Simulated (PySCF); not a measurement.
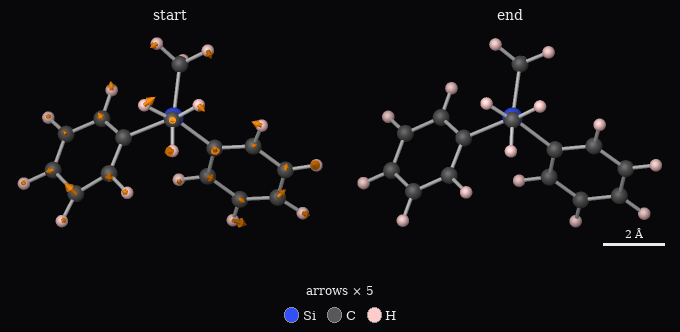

The structure of C14H16Si before (left) and after (right) a relaxation, at one scale. The orange arrows give the displacements, 5 times their true length.

The picture is a ball-and-stick view, seen at a tilt.

The start comes from GFN2-xTB. Its atoms were then displaced at random by about 0.03 Å.

The calculation used PBE0-D3(BJ)/def2-SVP geometry optimisation, gas phase in PySCF 2.14.0, density-fitted response routines. 

Q: What changed between the two?

A: The largest moves after the best rigid fit, 0.12 Å, are those of H atoms. Largest moves by element: H 0.12 Å, C 0.11 Å, Si 0.10 Å. Near-neighbour distances that change, for instance: C–Si 2.026 → 1.882 Å, C–Si 1.779 → 1.888 Å, C–H 1.029 → 1.101 Å, C–C 1.454 → 1.403 Å. Among the angles between lasting bonds that change: Si–C–C 127.0° → 120.4°, H–C–H 114.1° → 107.9°, H–C–H 102.3° → 108.0°. The energy falls by 29.7 kcal/mol in 11 geometry steps. The run took 6.1 min on 2 threads of Intel(R) Xeon(R) 6975P-C (shared host).
